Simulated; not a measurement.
# IrC3: one candidate of a structure search, part 2 of 3

The task: take a trial cell of IrC3 to zero force and stress.

DFT PBE, scalar-relativistic, plane waves, PAW. The steps go on from the part before.

### 3 A loose first relaxation

input.yaml reads:

```yaml
crystal:
  lattice:
    - [-2.25902888, 2.25902888, 2.25902888]
    - [2.25902888, -2.25902888, 2.25902888]
    - [2.25902888, 2.25902888, -2.25902888]
  atoms:
    - { symbol: Ir, position: [0.0, 0.0, 0.0] }
    - { symbol: C, position: [0.0, 0.5, 0.5] }
    - { symbol: C, position: [0.5, 0.0, 0.5] }
    - { symbol: C, position: [0.5, 0.5, 0.0] }
basis:
  ecutwfc: 420
kpoints:
  mp_grid: { grid: [6, 6, 6] }
hamiltonian:
  xc: pbe
scf:
  occupations: { method: gaussian, width: 0.1 }
  lower_state_search: "off"
output:
  forces: true
  stress: true
  eigenvalues: true
relax:
  adjacent_minimum: "off"
  f_tol: 0.04
  max_steps: 70
  cell: { stress_tol: 0.4 }
```

Started as:

```
> dft run input.yaml --threads 1 --pin off --max-ram 2048MiB --backend cpu --events-out ev --progress --plain --runs-dir out
```

Output:

```text
Warning: RAYON_NUM_THREADS=1 ignored (pool sized by the plan → 1); use --threads N
Engine: dft, x86_64-unknown-linux-gnu
Pseudopotentials: kind: paw
Pseudopotential: Ir, paw, valence charge 17, recommended cutoff 420 eV (normal), Ir.paw
Pseudopotential: C, paw, valence charge 4, recommended cutoff 420 eV (normal), C.paw
Functional definition: PBE
  parameter kappa = 0.804
  parameter beta = 0.06672455060314922
  exchange = pbe_x(kappa = kappa, mu = beta*pi^2/3)
  correlation = pbe_c(beta = beta)
Crystal: 4 atoms, lattice volume = 46.113 Å³
Basis set: ecut = 420 eV, 935 PW (Γ), exchange–correlation on 54×54×54 points (8 copies of the dense FFT grid, shifted against one another)
Bands: 19, of which v1, the nominal top of the filled ones, is band 15 counted from 1 (14 counted from 0)
Symmetry: 48 space group operations
Space group: Im-3m (ITA 229), of the structure as read, at distance tolerance 3.6e-5 Å
k-points: 16 of 216
Non-local potential: Ir, projectors of the file, l = 0: 3, l = 1: 2, l = 2: 2, l = 3: 1
Non-local potential: C, projectors of the file, l = 0: 2, l = 1: 2, l = 2: 1
PAW form: soft (Blöchl's): semilocal exchange-correlation on the pseudo side does not see the compensation charge
PAW one-centre angular grid: Ir, 590 points (default); XC on 64 Gauss nodes
PAW one-centre angular grid: C, 110 points (default); XC on 64 Gauss nodes
Initial density: superposition of atomic densities (neutral atoms: chi_scale 0, normalization atom), corrected by the library's trained network
Initial wavefunctions: pseudopotential atomic-orbital guess
Functional: x = pbe(κ = 0.804, μ = 0.2195149727645171), c = pbe(β = 0.06672455060314922)
SCF iter   1: F=—  HF=-12677.265894 eV  |F-HF|=—  |Δ(HF+E_count)|=         —  Δρ=6.18e-3  dr2=2.37e-2  ethr=1.77e-3  ⟨swp⟩=4.1  Hψ=1194  notcnv=0
preconditioner: auto → Kerker (q_TF=auto, 2.525 Å⁻¹)  [metal: Δε(μ)=0.068 eV  Ē_g=7.096 eV  σ=0.100 eV  W_gap=0.34  n_scr=12 (ndim 8)  ℏωp=25.1 eV  f_vac=0.000  D(μ)=2.02/eV (n_scr^D=18)]
SCF iter   2: F=—  HF=-12677.265359 eV  |F-HF|=—  |Δ(HF+E_count)|=   5.34e-4  Δρ=3.14e-3  dr2=5.95e-3  ethr=8.18e-5  ⟨swp⟩=1.0  Hψ=432  notcnv=0
SCF iter   3: F=—  HF=-12677.265068 eV  |F-HF|=—  |Δ(HF+E_count)|=   2.92e-4  Δρ=4.72e-4  dr2=9.48e-5  ethr=2.05e-5  ⟨swp⟩=1.6  Hψ=336  notcnv=0
SCF iter   4: F=—  HF=-12677.265101 eV  |F-HF|=—  |Δ(HF+E_count)|=   3.37e-5  Δρ=7.51e-5  dr2=2.06e-6  ethr=3.27e-7  ⟨swp⟩=2.1  Hψ=437  notcnv=0
iter 5 did not close the SCF: its close was put off for the readings that it lacked (scf_convergence_deferred on its scf_iter line)
SCF iter   5: F=-12677.265104 eV  HF=-12677.265104 eV  |F-HF|=1.30e-7  |Δ(HF+E_count)|=   2.29e-6  Δρ=1.65e-5  dr2=8.06e-8  ethr=7.10e-9  ⟨swp⟩=2.1  Hψ=457  notcnv=0
SCF iter   6: F=-12677.265104 eV  HF=-12677.265104 eV  |F-HF|=2.10e-9  |Δ(HF+E_count)|=   1.52e-7  Δρ=2.61e-6  dr2=4.72e-9  ethr=2.78e-10  ⟨swp⟩=2.7  Hψ=1097  notcnv=0
SCF 1 converged in 6 iterations: F = -12677.265104 eV  dr2 = 4.72e-9
relax step   1: F+E_penalty+E_count = -12677.26510391 eV  Δ(F+E_penalty+E_count) = +0.000e0 eV  max|allowed force component| = 1.589e-30 eV/Å  Δτ_max = 0.0000 Å  P = -42.236 GPa  Ω = 46.113 Å³  (6 SCF iters, dr2 threshold 1.00e-7 eV, accepted)
Crystal: 4 atoms, lattice volume = 39.693 Å³
Basis set: ecut = 420 eV, 767 PW (Γ), exchange–correlation on 54×54×54 points (8 copies of the dense FFT grid, shifted against one another)
Initial density: handed on by an earlier stage of this run
Initial wavefunctions: those handed on with the density
iter 1 solved again at ethr=8.23e-4 eV; its pass at ethr=3.10e-3 eV (dr2=2.39e-1 eV) is discarded
SCF iter   1: F=—  HF=-12678.727724 eV  |F-HF|=—  |Δ(HF+E_count)|=         —  Δρ=2.34e-2  dr2=2.44e-1  ethr=8.23e-4  ⟨swp⟩=1.0  Hψ=1840  notcnv=0
preconditioner: auto → none  [insulator: Δε(μ)=0.129 eV  Ē_g=8.129 eV  σ=0.100 eV  W_gap=0.59  n_scr=12 (ndim 8)  ℏωp=27.0 eV  f_vac=0.000  D(μ)=1.37/eV (n_scr^D=12)  ε∞_Penn≈12.0]
SCF iter   2: F=—  HF=-12678.691517 eV  |F-HF|=—  |Δ(HF+E_count)|=   3.62e-2  Δρ=7.83e-3  dr2=2.68e-2  ethr=8.23e-4  ⟨swp⟩=2.0  Hψ=401  notcnv=0
SCF iter   3: F=—  HF=-12678.687417 eV  |F-HF|=—  |Δ(HF+E_count)|=   4.10e-3  Δρ=9.80e-4  dr2=2.86e-4  ethr=9.25e-5  ⟨swp⟩=1.8  Hψ=379  notcnv=0
SCF iter   4: F=—  HF=-12678.687442 eV  |F-HF|=—  |Δ(HF+E_count)|=   2.47e-5  Δρ=1.19e-4  dr2=3.25e-6  ethr=9.85e-7  ⟨swp⟩=2.1  Hψ=459  notcnv=0
iter 5 did not close the SCF: its close was put off for the readings that it lacked (scf_convergence_deferred on its scf_iter line)
SCF iter   5: F=-12678.687442 eV  HF=-12678.687442 eV  |F-HF|=2.63e-8  |Δ(HF+E_count)|=   2.74e-7  Δρ=2.06e-5  dr2=7.61e-8  ethr=1.12e-8  ⟨swp⟩=2.6  Hψ=518  notcnv=0
SCF iter   6: F=-12678.687442 eV  HF=-12678.687442 eV  |F-HF|=1.56e-10  |Δ(HF+E_count)|=   5.97e-9  Δρ=2.55e-6  dr2=1.41e-9  ethr=2.62e-10  ⟨swp⟩=2.1  Hψ=956  notcnv=0
SCF 2 converged in 6 iterations: F = -12678.687442 eV  dr2 = 1.41e-9
relax step   2: F+E_penalty+E_count = -12678.68744194 eV  Δ(F+E_penalty+E_count) = -1.422e0 eV  max|allowed force component| = 4.332e-30 eV/Å  Δτ_max = 0.0000 Å  P = -24.791 GPa  Ω = 39.693 Å³  energy of the carried Pulay correction = +1.455e-2 eV  (6 SCF iters, dr2 threshold 4.00e-7 eV, accepted)
Crystal: 4 atoms, lattice volume = 33.897 Å³
Basis set: ecut = 420 eV, 675 PW (Γ), exchange–correlation on 54×54×54 points (8 copies of the dense FFT grid, shifted against one another)
iter 1 solved again at ethr=7.97e-4 eV; its pass at ethr=3.10e-3 eV (dr2=2.31e-1 eV) is discarded
SCF iter   1: F=—  HF=-12678.992118 eV  |F-HF|=—  |Δ(HF+E_count)|=         —  Δρ=2.70e-2  dr2=2.34e-1  ethr=7.97e-4  ⟨swp⟩=1.0  Hψ=1921  notcnv=0
preconditioner: auto → none  [insulator: Δε(μ)=0.156 eV  Ē_g=9.421 eV  σ=0.100 eV  W_gap=0.65  n_scr=12 (ndim 8)  ℏωp=29.2 eV  f_vac=0.000  D(μ)=0.96/eV (n_scr^D=12)  ε∞_Penn≈10.6]
SCF iter   2: F=—  HF=-12678.948347 eV  |F-HF|=—  |Δ(HF+E_count)|=   4.38e-2  Δρ=9.21e-3  dr2=2.66e-2  ethr=7.97e-4  ⟨swp⟩=2.2  Hψ=424  notcnv=0
SCF iter   3: F=—  HF=-12678.943648 eV  |F-HF|=—  |Δ(HF+E_count)|=   4.70e-3  Δρ=9.93e-4  dr2=1.83e-4  ethr=9.16e-5  ⟨swp⟩=2.2  Hψ=408  notcnv=0
SCF iter   4: F=—  HF=-12678.943715 eV  |F-HF|=—  |Δ(HF+E_count)|=   6.76e-5  Δρ=1.45e-4  dr2=6.02e-6  ethr=6.33e-7  ⟨swp⟩=2.4  Hψ=525  notcnv=0
iter 5 did not close the SCF: its close was put off for the readings that it lacked (scf_convergence_deferred on its scf_iter line)
SCF iter   5: F=-12678.943715 eV  HF=-12678.943715 eV  |F-HF|=1.18e-7  |Δ(HF+E_count)|=   4.94e-7  Δρ=2.54e-5  dr2=1.67e-7  ethr=2.08e-8  ⟨swp⟩=2.4  Hψ=517  notcnv=0
SCF iter   6: F=-12678.943715 eV  HF=-12678.943715 eV  |F-HF|=1.86e-9  |Δ(HF+E_count)|=   2.37e-8  Δρ=3.31e-6  dr2=2.79e-9  ethr=5.76e-10  ⟨swp⟩=2.6  Hψ=1104  notcnv=0
SCF 3 converged in 6 iterations: F = -12678.943715 eV  dr2 = 2.79e-9
relax step   3: F+E_penalty+E_count = -12678.94371481 eV  Δ(F+E_penalty+E_count) = -2.563e-1 eV  max|allowed force component| = 2.839e-30 eV/Å  Δτ_max = 0.0000 Å  P = +17.788 GPa  Ω = 33.897 Å³  energy of the carried Pulay correction = +2.971e-2 eV  (6 SCF iters, dr2 threshold 4.00e-7 eV, accepted)
Crystal: 4 atoms, lattice volume = 35.793 Å³
Basis set: ecut = 420 eV, 683 PW (Γ), exchange–correlation on 54×54×54 points (8 copies of the dense FFT grid, shifted against one another)
iter 1 solved again at ethr=1.26e-4 eV; its pass at ethr=3.10e-3 eV (dr2=3.64e-2 eV) is discarded
SCF iter   1: F=—  HF=-12679.042972 eV  |F-HF|=—  |Δ(HF+E_count)|=         —  Δρ=1.02e-2  dr2=3.69e-2  ethr=1.26e-4  ⟨swp⟩=1.0  Hψ=1785  notcnv=0
preconditioner: auto → none  [insulator: Δε(μ)=0.201 eV  Ē_g=9.015 eV  σ=0.100 eV  W_gap=0.76  n_scr=12 (ndim 8)  ℏωp=28.4 eV  f_vac=0.000  D(μ)=0.88/eV (n_scr^D=0)  ε∞_Penn≈11.0]
SCF iter   2: F=—  HF=-12679.036234 eV  |F-HF|=—  |Δ(HF+E_count)|=   6.74e-3  Δρ=3.44e-3  dr2=4.23e-3  ethr=1.26e-4  ⟨swp⟩=1.4  Hψ=340  notcnv=0
SCF iter   3: F=—  HF=-12679.035470 eV  |F-HF|=—  |Δ(HF+E_count)|=   7.64e-4  Δρ=3.90e-4  dr2=3.66e-5  ethr=1.46e-5  ⟨swp⟩=2.1  Hψ=420  notcnv=0
SCF iter   4: F=—  HF=-12679.035492 eV  |F-HF|=—  |Δ(HF+E_count)|=   2.25e-5  Δρ=7.25e-5  dr2=2.06e-6  ethr=1.26e-7  ⟨swp⟩=2.4  Hψ=459  notcnv=0
iter 5 did not close the SCF: its close was put off for the readings that it lacked (scf_convergence_deferred on its scf_iter line)
SCF iter   5: F=-12679.035492 eV  HF=-12679.035492 eV  |F-HF|=9.48e-8  |Δ(HF+E_count)|=   2.62e-7  Δρ=1.72e-5  dr2=1.16e-7  ethr=7.12e-9  ⟨swp⟩=2.2  Hψ=458  notcnv=0
SCF iter   6: F=-12679.035492 eV  HF=-12679.035492 eV  |F-HF|=6.13e-10  |Δ(HF+E_count)|=   1.83e-8  Δρ=1.76e-6  dr2=9.64e-10  ethr=3.98e-10  ⟨swp⟩=2.0  Hψ=944  notcnv=0
SCF 4 converged in 6 iterations: F = -12679.035492 eV  dr2 = 9.64e-10
relax step   4: F+E_penalty+E_count = -12679.03549221 eV  Δ(F+E_penalty+E_count) = -9.178e-2 eV  max|allowed force component| = 4.006e-30 eV/Å  Δτ_max = 0.0000 Å  P = -0.514 GPa  Ω = 35.793 Å³  energy of the carried Pulay correction = +2.451e-2 eV  (6 SCF iters, dr2 threshold 4.00e-7 eV, accepted)
Crystal: 4 atoms, lattice volume = 35.732 Å³
iter 1 solved again at ethr=1.18e-7 eV; its pass at ethr=3.10e-3 eV (dr2=3.44e-5 eV) is discarded
SCF iter   1: F=—  HF=-12679.035761 eV  |F-HF|=—  |Δ(HF+E_count)|=         —  Δρ=3.09e-4  dr2=3.39e-5  ethr=1.18e-7  ⟨swp⟩=2.4  Hψ=1689  notcnv=0
preconditioner: auto → none  [insulator: Δε(μ)=0.182 eV  Ē_g=9.009 eV  σ=0.100 eV  W_gap=0.72  n_scr=12 (ndim 8)  ℏωp=28.5 eV  f_vac=0.000  D(μ)=0.93/eV (n_scr^D=12)  ε∞_Penn≈11.0]
SCF iter   2: F=—  HF=-12679.035755 eV  |F-HF|=—  |Δ(HF+E_count)|=   5.92e-6  Δρ=1.04e-4  dr2=3.85e-6  ethr=1.17e-7  ⟨swp⟩=1.2  Hψ=319  notcnv=0
iter 3 did not close the SCF: its close was put off for the readings that it lacked (scf_convergence_deferred on its scf_iter line)
SCF iter   3: F=-12679.035755 eV  HF=-12679.035755 eV  |F-HF|=1.45e-8  |Δ(HF+E_count)|=   7.03e-7  Δρ=1.22e-5  dr2=3.87e-8  ethr=1.33e-8  ⟨swp⟩=2.1  Hψ=414  notcnv=0
iter 4 did not close the SCF: its close was put off for the readings that it lacked (scf_convergence_deferred on its scf_iter line)
SCF iter   4: F=-12679.035755 eV  HF=-12679.035755 eV  |F-HF|=1.44e-9  |Δ(HF+E_count)|=   6.46e-9  Δρ=2.22e-6  dr2=1.74e-9  ethr=1.33e-10  ⟨swp⟩=2.4  Hψ=458  notcnv=0
iter 5 did not close the SCF: its close was put off for the readings that it lacked (scf_convergence_deferred on its scf_iter line)
SCF iter   5: F=-12679.035755 eV  HF=-12679.035755 eV  |F-HF|=8.19e-11  |Δ(HF+E_count)|=  2.09e-10  Δρ=5.19e-7  dr2=1.05e-10  ethr=6.00e-12  ⟨swp⟩=2.3  Hψ=480  notcnv=0
SCF iter   6: F=-12679.035755 eV  HF=-12679.035755 eV  |F-HF|=5.46e-12  |Δ(HF+E_count)|=  1.09e-11  Δρ=5.58e-8  dr2=8.69e-13  ethr=1.00e-12  ⟨swp⟩=1.0  Hψ=672  notcnv=0
SCF 5 converged in 6 iterations: F = -12679.035755 eV  dr2 = 8.69e-13
relax step   5: F+E_penalty+E_count = -12679.03575456 eV  Δ(F+E_penalty+E_count) = -2.624e-4 eV  max|allowed force component| = 2.315e-29 eV/Å  Δτ_max = 0.0000 Å  P = -0.002 GPa  Ω = 35.732 Å³  energy of the carried Pulay correction = +2.468e-2 eV  (6 SCF iters, dr2 threshold 4.00e-7 eV, accepted)
Basis set: ecut = 420 eV, 683 PW (Γ), exchange–correlation on 50×50×50 points (8 copies of the dense FFT grid, shifted against one another)
Initial wavefunctions: pseudopotential atomic-orbital guess (no wavefunctions were taken with the density)
iter 1 solved again at ethr=1.49e-7 eV; its pass at ethr=3.10e-3 eV (dr2=4.32e-5 eV) is discarded
SCF iter   1: F=—  HF=-12679.024875 eV  |F-HF|=—  |Δ(HF+E_count)|=         —  Δρ=8.86e-4  dr2=4.22e-5  ethr=1.49e-7  ⟨swp⟩=3.0  Hψ=2084  notcnv=0
preconditioner: auto → none  [insulator: Δε(μ)=0.183 eV  Ē_g=9.011 eV  σ=0.100 eV  W_gap=0.73  n_scr=12 (ndim 8)  ℏωp=28.5 eV  f_vac=0.000  D(μ)=0.93/eV (n_scr^D=12)  ε∞_Penn≈11.0]
SCF iter   2: F=—  HF=-12679.024907 eV  |F-HF|=—  |Δ(HF+E_count)|=   3.23e-5  Δρ=4.28e-4  dr2=8.08e-6  ethr=1.46e-7  ⟨swp⟩=2.0  Hψ=534  notcnv=0
SCF iter   3: F=—  HF=-12679.024923 eV  |F-HF|=—  |Δ(HF+E_count)|=   1.62e-5  Δρ=4.39e-5  dr2=9.56e-8  ethr=2.78e-8  ⟨swp⟩=2.3  Hψ=519  notcnv=0
SCF iter   4: F=—  HF=-12679.024922 eV  |F-HF|=—  |Δ(HF+E_count)|=   1.79e-6  Δρ=5.36e-6  dr2=2.02e-9  ethr=3.30e-10  ⟨swp⟩=2.5  Hψ=561  notcnv=0
iter 5 did not close the SCF: its close was put off for the readings that it lacked (scf_convergence_deferred on its scf_iter line)
SCF iter   5: F=-12679.024922 eV  HF=-12679.024922 eV  |F-HF|=9.09e-11  |Δ(HF+E_count)|=   2.88e-9  Δρ=6.49e-7  dr2=1.37e-10  ethr=6.95e-12  ⟨swp⟩=2.9  Hψ=581  notcnv=0
SCF iter   6: F=-12679.024922 eV  HF=-12679.024922 eV  |F-HF|=0.00e0  |Δ(HF+E_count)|=  9.09e-12  Δρ=5.61e-8  dr2=3.73e-13  ethr=1.00e-12  ⟨swp⟩=2.0  Hψ=878  notcnv=0
SCF 6 converged in 6 iterations: F = -12679.024922 eV  dr2 = 3.73e-13
relax step   6: F+E_penalty+E_count = -12679.02492165 eV  Δ(F+E_penalty+E_count) = +1.083e-2 eV  max|allowed force component| = 1.988e-29 eV/Å  Δτ_max = 0.0000 Å  P = -0.395 GPa  Ω = 35.732 Å³  stress off target by 3.95e-1 GPa  SCF on the basis re-selected at this cell (its energy is not comparable with the rows above)  (6 SCF iters)
basis re-selected at this cell: Δ(F+E_penalty+E_count) = +1.083e-2 eV, ΔP = -0.392 GPa vs the last step (what re-selecting the basis moved, of the pressure what is left beyond the Pulay correction that the steps carried, after the strain that the cell walked since its last selection, with what the two solves' SCF thresholds leave and, on support functions, any second-order correction that the steps lacked; it is no measure of the basis error at this ecutwfc). The dense FFT grid was sized anew with the basis: this SCF ran on 25×25×25 points, the steps before it on 27×27×27, so part of this shift can come from that change (see relax.cell in the input reference). This SCF's stress stands 3.95e-1 GPa from its target on what of the cell is left free (relax.cell.stress_tol is 4.00e-1 GPa) and its largest allowed force component is 1.99e-29 eV/Å (relax.f_tol is 4.00e-2 eV/Å): within both
SCF converged after 6 iterations
Free energy (F): -12679.024922 eV
Harris-Foulkes:  -12679.024922 eV  (|F-HF|=0.00e0)
Internal energy: -12679.020278 eV  (E = F + TS)
E sigma→0 (E₀):  -12679.022600 eV
Entropy (-TS):   -0.004644 eV (-1.161 meV/atom)
Fermi energy:    15.826957 eV
--- Per-component energies (eV) ---
  E_band       = -141.931738
  E_kinetic    = 869.122699
  E_local      = -1667.676949  (includes V_loc(G=0)·N_el)
  E_nonlocal   = 154.680016
  E_hartree    = 611.067678
  E_xc         = -408.034919
  E_vxc        = -473.474099  (∫ρ·V_xc dr)
  E_paw        = -9517.114976  (= ΣΔE_a)
  E_vpaw       = -246.718779  (= ΣTr[D̂ρ^β])
  E_aug_tail   = 0.000025  (compensation charges beyond the density's cutoff)
  E_ewald      = -2721.063852
  E_smearing   = -0.004644  (= −TS)
  E_closure    = 0.000000  (closes the sum)
  Σ components = -12679.024922   (vs F -12679.024922, Δ=0.00e0)
--- Forces (eV/Å), atoms counted from 1 ---
  atom   1  Ir    -0.00000000     0.00000000    -0.00000000
  atom   2  C     -0.00000000    -0.00000000     0.00000000
  atom   3  C      0.00000000    -0.00000000     0.00000000
  atom   4  C      0.00000000    -0.00000000     0.00000000
  max |Σ_I F_I| component: 8.02e-30 eV/Å
--- Stress (GPa, compression-positive) ---
       -0.394519      -0.000000      -0.000000
        0.000000      -0.394519      -0.000000
       -0.000000       0.000000      -0.394519
  P = ⅓ Tr σ = -0.3945 GPa (-3.945 kbar)
--- Band table (eV; the first three rows and the last of 16) ---
  k-point 0: bands = ["-76.7557", "-33.6496", "-33.6496", "-33.6496", "-0.3939", "7.7370", "7.7370", "11.6411", "11.6411", "11.6411", "12.3343", "12.3343", "12.3343", "14.9596", "14.9596", "14.9596", "18.0124", "18.0124", "23.2755"]
  k-point 1: bands = ["-76.7556", "-33.6554", "-33.6518", "-33.6488", "0.0562", "6.7498", "7.6987", "10.2818", "10.9324", "12.2839", "12.5590", "13.3433", "13.5581", "14.0175", "14.4060", "14.9500", "18.6534", "20.0693", "22.4701"]
  k-point 2: bands = ["-76.7553", "-33.6670", "-33.6562", "-33.6473", "1.3167", "4.9710", "7.9328", "9.2157", "9.8950", "10.7576", "12.8368", "13.1844", "14.7016", "14.7037", "15.7781", "16.7249", "18.4941", "20.1588", "21.7073"]
  k-point 15: bands = ["-76.7546", "-33.6684", "-33.6684", "-33.6684", "3.1922", "3.1922", "9.0293", "9.0293", "9.0293", "9.5490", "13.8823", "13.8823", "13.8823", "16.6507", "16.6507", "16.6507", "17.2620", "17.2620", "23.5762"]
--- Relaxed structure (5 steps of the walk, 5 accepted, 1 SCFs on fresh bases) ---
  F+E_penalty+E_count = -12679.02492165 eV   max|allowed force component| = 1.988e-29 eV/Å   (the final SCF, on the basis selected at the relaxed cell)
  cell:  # Å, volume = 35.7321 Å³
    - [-2.0749111247671577, 2.0749111247671577, 2.0749111247671577]
    - [2.0749111247671577, -2.0749111247671577, 2.0749111247671577]
    - [2.0749111247671577, 2.0749111247671577, -2.0749111247671577]
  atoms:
    - { symbol: Ir, position: [2.997238114430874e-36, -1.6151783172225083e-35, -1.9038012467607852e-35] }
    - { symbol: C, position: [-2.4550324220913365e-34, 0.49999999999999994, 0.49999999999999994] }
    - { symbol: C, position: [0.49999999999999994, -3.4644799069390615e-34, 0.49999999999999994] }
    - { symbol: C, position: [0.49999999999999994, 0.49999999999999994, 6.018545318799713e-35] }
```

It took 3.7 s on 1 thread of Intel Xeon 6975P-C (Granite Rapids), shared host; peak memory 0.37 GiB.

Relaxation path:

| step | energy from step 1 (eV/cell) | largest force component (eV/Å) | pressure (GPa) | volume (Å³) |
| --- | --- | --- | --- | --- |
| 1 | 0.0000 | 0.0000 | -42.24 | 46.11 |
| 2 | -1.4223 | 0.0000 | -24.79 | 39.69 |
| 3 | -1.6786 | 0.0000 | 17.79 | 33.90 |
| 4 | -1.7704 | 0.0000 | -0.51 | 35.79 |
| 5 | -1.7707 | 0.0000 | 0.00 | 35.73 |
| 6 | -1.7598 | 0.0000 | -0.39 | 35.73 |

Step 1 is the start. Step 6 repeats the geometry before it on a plane-wave basis chosen anew for that cell, so its energy need not be comparable with the rows above.

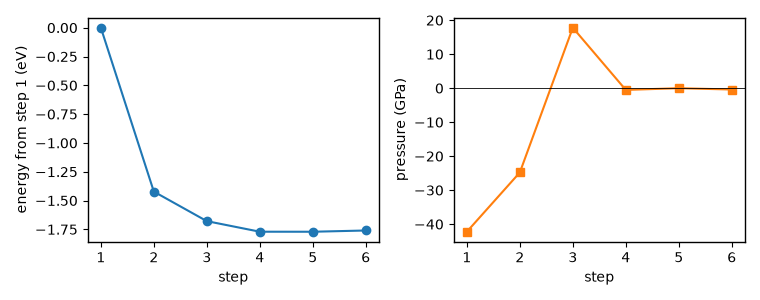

Energy and pressure along the relaxation.

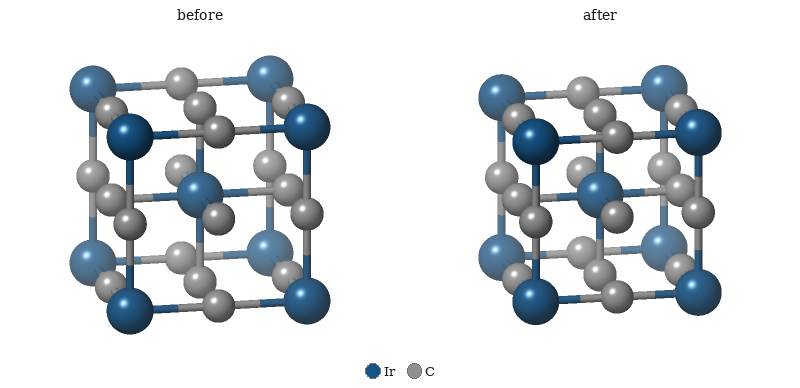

The structure before (left) and after (right) the relaxation, drawn at the same scale.

Lengths and angles in the start's conventional setting:

|  | before | after | change |
| --- | --- | --- | --- |
| a (Å) | 4.518 | 4.150 | -8.2 % |
| b (Å) | 4.518 | 4.150 | -8.2 % |
| c (Å) | 4.518 | 4.150 | -8.2 % |
| volume (Å³/atom) | 11.53 | 8.93 | -22.5 % |
| shortest distance (Å) | 2.259 | 2.075 | -8.2 % |
| space group (0.01 Å) | Im-3m | Im-3m | same |

Forces and stress were held to the start's 48 operations: a distortion of lower symmetry was not tested.

(Part 2 of 3 ends here.)
